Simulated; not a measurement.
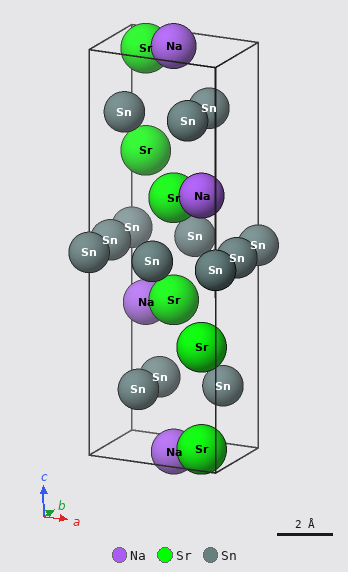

This is the input geometry for a relaxation of crystalline NaSr₂Sn₃ (a generated structure, set up in C2/m). A spheres-only model of the larger cell on standard axes (3 times the calculation's cell), seen slightly off an axis.

Method: DFT PBE, scalar-relativistic, plane waves, PAW.

Input file:
```yaml
crystal:
  lattice:
    - [5.3835325327, -3.2441282657, -0.04151676]
    - [5.3835325327, 3.2441282657, -0.04151676]
    - [-3.3751743192, 0.0, 5.2982726984]
  atoms:
    - { symbol: Na, position: [0.5, 0.5, 0.0] }
    - { symbol: Sr, position: [0.1259204797, 0.1259204797, 0.3739824234] }
    - { symbol: Sr, position: [0.8740795203, 0.8740795203, 0.6260175766] }
    - { symbol: Sn, position: [0.0, 0.5, 0.0] }
    - { symbol: Sn, position: [0.5, 0.0, 0.0] }
    - { symbol: Sn, position: [0.5, 0.5, 0.5] }
basis:
  ecutwfc: 420
kpoints:
  mp_grid: { grid: [8, 8, 8] }
hamiltonian:
  xc: pbe
scf:
  occupations: { method: fermi_dirac, width: 0.15 }
output:
  forces: true
  stress: true
  eigenvalues: true
relax:
  adjacent_minimum: "off"
  f_tol: 0.001
  max_steps: 60
  cell: { stress_tol: 0.01 }
```

Launched with:
```bash
dft run input.yaml --threads 4 --pin off --max-ram 8192MiB --backend cpu --events-out ev --progress --plain --runs-dir out
```

**Where does the relaxation end?**

After 3 accepted moves (4 points after the start) the energy has fallen by 1.3 meV per cell of the calculation. Largest force component: 0.014 eV/Å at the start, 0.00037 eV/Å at the end. Pressure: 0.13 GPa at the start and 0.00 GPa at the end. At 1 point the geometry stayed and the basis and grid were re-selected for the new cell (energy shift of 0.1 meV per cell of the calculation at most each time). No atom moves by more than 0.005 Å relative to the cell. The volume changes by +0.4 %, with a = b 6.495 → 6.516 Å (+0.3 %), c 15.131 → 15.090 Å (−0.3 %). Among the contacts that change: Na1–Sr2 3.797 → 3.812 Å, Sn4–Sn5 3.244 → 3.258 Å, Sr2–Sr3 3.812 → 3.799 Å, Sr2–Sr3 (another image) 3.946 → 3.958 Å. Within 0.06 Å the space group is R-3m at the start and R-3m at the end; at a tighter tolerance small leftover displacements or strains of the cell lower it.

History of the run:

| step | E − E(0), meV/atom | largest force component, eV/Å | pressure, GPa | volume, Å³/atom | note |
| --- | --- | --- | --- | --- | --- |
| 0 | 0.00 | 0.0143 | 0.13 | 30.693 |  |
| 1 | -0.20 | 0.0120 | 0.02 | 30.799 |  |
| 2 | -0.21 | 0.0024 | 0.00 | 30.820 |  |
| 3 | -0.21 | 0.0004 | 0.00 | 30.825 |  |
| 4 | -0.22 | 0.0004 | 0.00 | 30.825 | same geometry, new basis |

Final geometry:

```
CELL_PARAMETERS angstrom
5.37042 -3.25770 -0.03395
5.37042 3.25770 -0.03395
-3.35943 0.00000 5.30703
ATOMIC_POSITIONS crystal
Na 0.50000 0.50000 0.00000
Sr 0.12590 0.12590 0.37417
Sr 0.87410 0.87410 0.62583
Sn 0.00000 0.50000 0.00000
Sn 0.50000 0.00000 0.00000
Sn 0.50000 0.50000 0.50000
```

Timing: the PBE cell relaxation behind this (6 atoms in its input) took 65 s on 4 threads of Intel Xeon Platinum 8488C (Sapphire Rapids), with a peak memory of 1.2 GiB. The host was shared, so the time is rough. The program was a development build.
